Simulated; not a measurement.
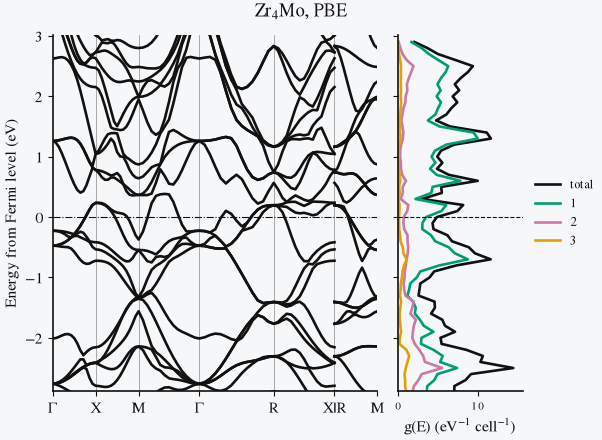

Band structure and density of states. Energies are counted from the Fermi level. The partial curves are projected on Löwdin-orthogonalised atomic shells.

System: Zr$_{4}$Mo, space group P-43m (No. 215), 5 atoms in the cell.

Level of theory: DFT PBE, scalar-relativistic, plane waves, PAW, no spin polarisation, 8×8×8 k mesh, 420 eV cutoff.

### Assign each number in the legend. The candidates: Mo 4d, Zr 4d, Zr 5s.

1 is Zr 4d; 2 is Mo 4d; 3 is Zr 5s.

### Is there a gap at the Fermi level?

A metal: 3 bands cross the Fermi level along this path.

The structure is an invented one, so it need not be a known or stable phase.

The PBE single point behind this (5 atoms in its input) took 71 s of wall time on one thread of Intel Xeon Platinum 8581C (Emerald Rapids), with a peak memory of 0.6 GiB. The host was shared, and the program was a development build.
